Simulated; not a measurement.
# The band structure of 2H-MoTe₂ bilayer, 2H (AA')

2H-MoTe₂ bilayer, 2H (AA'), a = 3.500 Å in the plane. The plot shows bands computed with PBE (a plane-wave cutoff of 420 eV and 18 × 18 × 1 k-points). Zero is the top of the valence band.

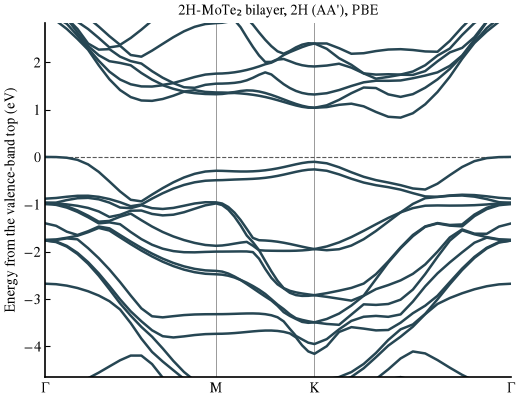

Along this path the valence-band top lies at Γ and the conduction-band bottom between K and Γ (about 44 % of the way from K). That makes an indirect gap of 0.83 eV. Vertical transitions start at 1.14 eV, at K. Spin–orbit coupling is left out.

Run time: 62 s on 4 threads of Intel Xeon at 2.50GHz (Skylake/Cascade Lake), shared host (SCF, bands and DOS, PBE-D3(BJ), Te2Mo, 6 atoms, k-mesh 18×18×1, cutoff 420 eV).
